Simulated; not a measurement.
# La on Cu(111): the work function

The potential energy of an electron, averaged over planes parallel to the surface, for a clean slab of Cu(111) and one with La on its upper face (PBE). Zero is each slab's Fermi level.

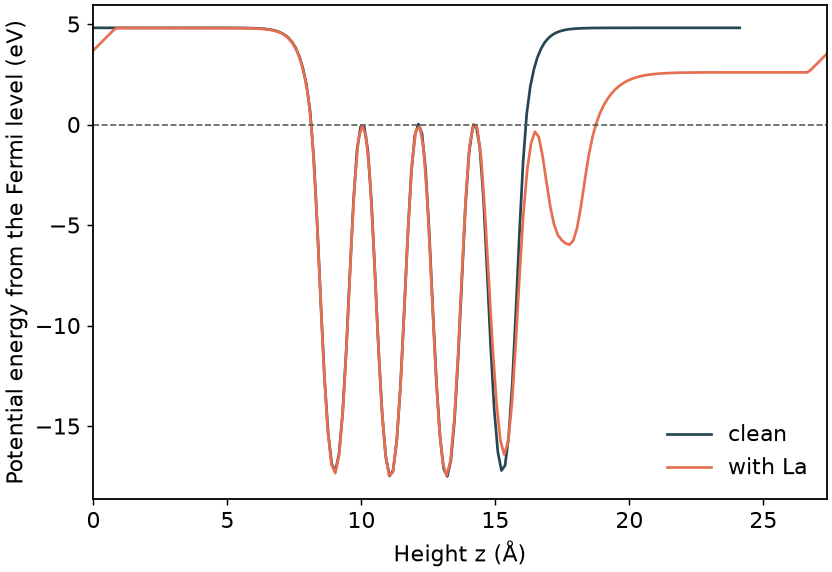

There is one La atom to 22.6 Å² of surface. La lowers the work function of the covered face from 4.82 to 2.61 eV; the bare lower face of the same slab stays at 4.81 eV. A drop means that the layer carries a dipole with its positive end outwards, of 0.28 e Å for each adsorbate. The slopes at the cell's edges are the counter-step of the dipole correction.

Unless a measurement is named, the values are calculated.

Wall times of the underlying runs (PBE, cutoff 420 eV), all on 4 threads of Arm Neoverse V1, shared host:

| run | formula | atoms | k-mesh | wall time |
| --- | --- | --- | --- | --- |
| relaxation of atoms | Cu | 4 | 13×13×1 | 12 s |
| relaxation of atoms and DOS | LaCu16 | 17 | 7×7×1 | 7.2 min |
